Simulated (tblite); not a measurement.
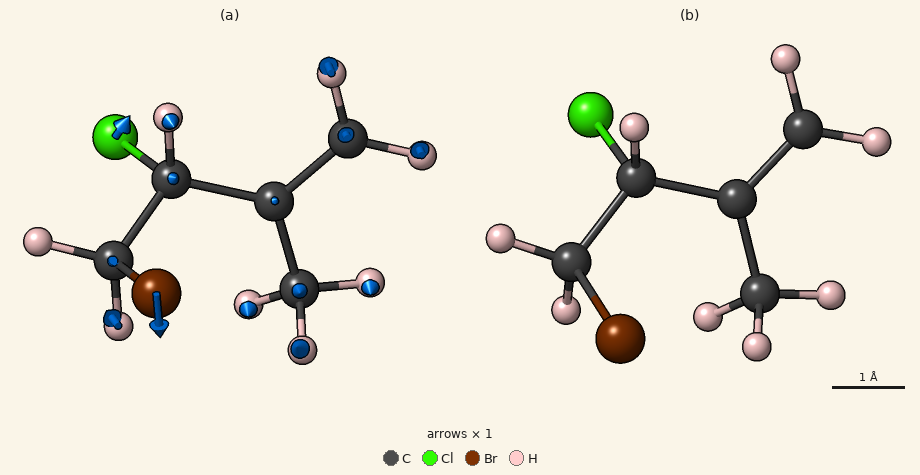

The structure of C$_{5}$H$_{8}$BrCl (charge +1, multiplicity 2) before (left) and after (right) a relaxation, at one scale. The blue arrows give the displacements, at their true length.

A ball-and-stick model, seen at a tilt.

The calculation used GFN2-xTB geometry optimisation, gas phase (tblite 0.8.0). 

What changed between the two?

Answer. The largest move after the best rigid fit is that of the Br atom, 0.78 Å. Largest moves by element: Br 0.78 Å, H 0.51 Å, Cl 0.44 Å, C 0.32 Å. Among the contacts that change: C–C 1.439 → 1.357 Å, C–Cl 1.794 → 1.821 Å, C–H 1.115 → 1.093 Å, Br–C 1.955 → 1.972 Å. Among the angles between lasting bonds that change: C–C–Cl 108.0° → 101.9°, H–C–H 108.7° → 105.3°, C–C–C 119.9° → 122.1°. Among other motions, groups turn about C–C by about 25°. After 98 geometry steps the energy has fallen by 26.4 kJ/mol.

Cost: the GFN2-xTB geometry optimisation behind this (15 atoms in its input) needed 2.9 s of wall time on one thread of AMD EPYC, with a peak memory of 0.18 GiB. The host was shared with other jobs.
